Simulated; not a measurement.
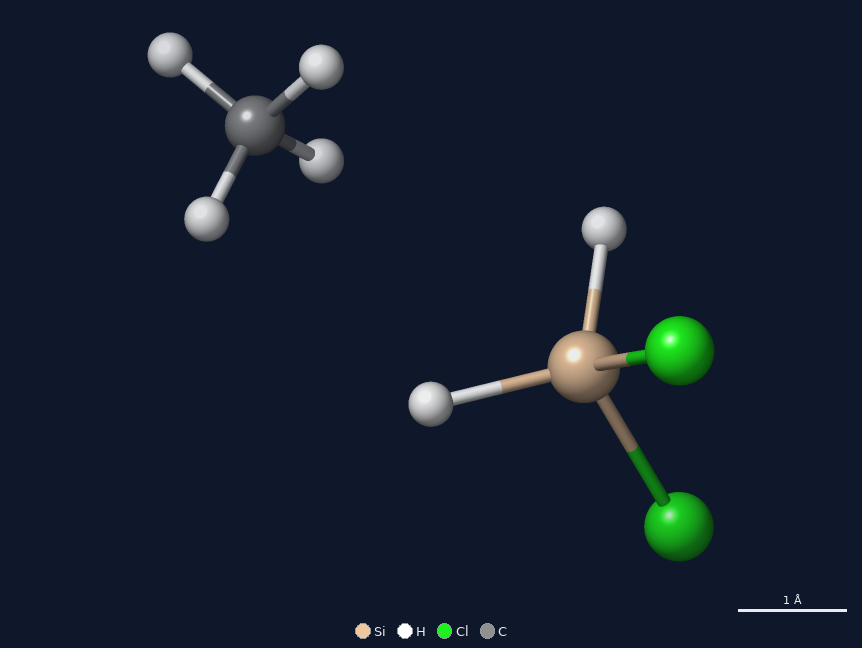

Rendered structure (ball-and-stick style). Every bond is drawn as one stick, whatever its order.

Computed geometry: PBE0-D4/def2-TZVP optimisation. No frequency run is at hand to confirm it as a minimum.

What does the picture show?

It has 10 atoms: 1 carbon, 6 hydrogen, 2 chlorine and 1 silicon (CH₆Cl₂Si). Judged by distances it falls into 2 fragments: Cl2H2Si, CH4. The point group is Cs. Coordination: 1 Si tetrahedral; 1 C tetrahedral.

Run time: the PBE0-D4/def2-TZVP run behind this (10 atoms in its input) took 58 s of wall time on 4 threads (processor not recorded). The program was a development build.
